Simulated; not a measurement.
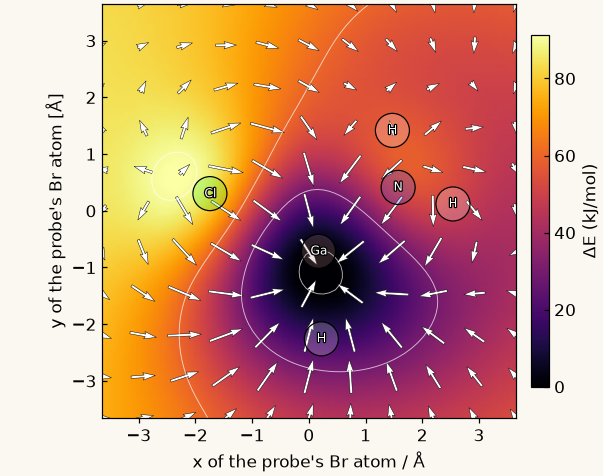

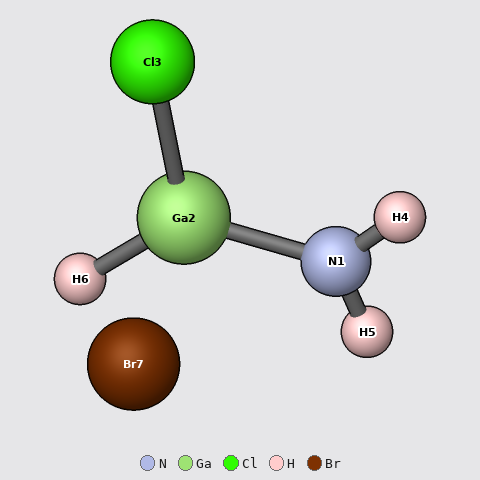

Energy landscape of ClGaH₃N (SMILES [NH2][GaH][Cl]) with the probe Br-. The probe is moved over a plane parallel to the molecule's main plane, 3.10 Å above it. Coordinates scanned: (1) x of the probe's Br atom; (2) y of the probe's Br atom. Nothing is relaxed (molecule and probe rigid). The scan uses an 11 × 11 grid. Energies: kJ/mol, counted from the lowest grid point. Level of theory: RKS PBE0-D4/def2-SVPD.

In the figure: a smooth colour map with a few white contour lines, arrows along the force (downhill), their lengths compressed, labelled circles for the molecule's atoms, projected on the plane. Between grid points the surface is interpolated. The second picture is the structure at the lowest point.

**What does the map say about the system?**

The lowest grid point is at x of the probe's Br atom = 0.00 Å, y of the probe's Br atom = −0.73 Å [nearest 1 Ga at 3.10 Å]. The bottom of the well lies between grid points, at about x of the probe's Br atom = 0.19 Å, y of the probe's Br atom = −1.06 Å, about 3 kJ/mol lower on the interpolated surface. It is the only kind of minimum in the scanned range. The highest grid point, x of the probe's Br atom = −2.19 Å, y of the probe's Br atom = 0.73 Å [nearest 1 Cl at 3.16 Å], lies 91 kJ/mol above the lowest. Fitted over the points near the minimum, the curvatures are about 0.38 and 0.44 eV/Å² along the soft and the stiff direction.

Time for the 121 points that were run: 25 min on 1 thread of Arm Neoverse V2, on a shared host.
